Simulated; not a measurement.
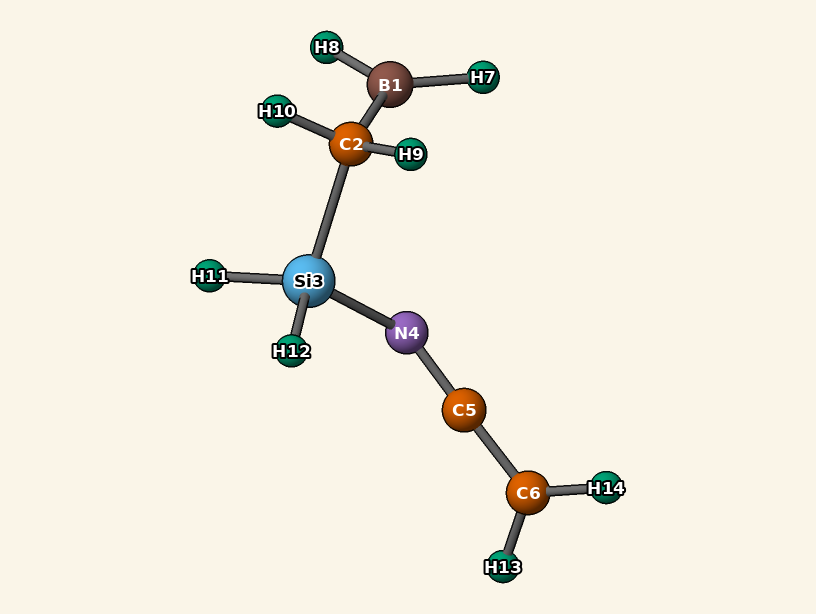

The questions are on Mulliken charges. The computed structure is the end point of a PBE0-D4/def2-TZVP optimisation. No frequency run is at hand to confirm it as a minimum. Properties computed with RKS r2SCAN-D4/def2-TZVPP.

Give the Mulliken charges atom by atom.

| atom | value (e) |
| --- | --- |
| B1 | −0.04 |
| C2 | −0.21 |
| Si3 | 0.41 |
| N4 | −0.29 |
| C5 | 0.16 |
| C6 | −0.31 |
| H7 | 0.00 |
| H8 | 0.01 |
| H9 | 0.09 |
| H10 | 0.09 |
| H11 | −0.06 |
| H12 | −0.07 |
| H13 | 0.11 |
| H14 | 0.11 |

Mulliken values depend strongly on the basis set and can even reverse the polarity of a bond.

Timing: the r2SCAN-D4/def2-TZVPP single point behind this (14 atoms in its input) took 6.5 s of wall time on 4 threads of Arm Neoverse V1. The host was shared with other jobs. The program was a development build.
